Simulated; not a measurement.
# Electrostatic potential of Cl/Sr(100)

A slab of Cl/Sr(100) between vacuum on both sides (PBE, 4 × 4 k-points in the plane). The curve is the electrostatic potential energy of an electron, averaged over planes parallel to the surface; zero is the Fermi level.

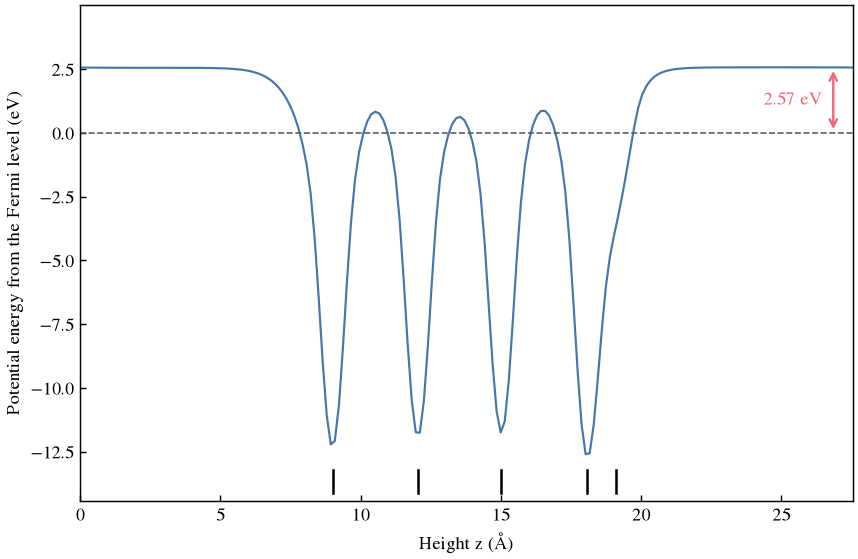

Away from the slab the potential is flat, and its height above the Fermi level is the work function: 2.57 eV on the upper face and 2.55 eV on the lower one. The ticks at the foot mark the five atomic layers, the adsorbate among them, 10.1 Å from the first to the last. There is one Cl atom to 37.0 Å² of surface. Cl sits on the upper face alone, in hollows; whether it would rather sit elsewhere isn't told here. The lower face is bare. Near the atoms the curve depends on how their cores are smoothed; only its flat parts count here. With so few layers the work function can still change by about a tenth of an eV as the slab grows.

Unless a measurement is named, the values are calculated.

Run time: 2.4 min on 4 threads of Arm Neoverse V2, shared host (relaxation of atoms and DOS, PBE, Sr8Cl, 18 atoms, k-mesh 4×4×1, cutoff 420 eV).
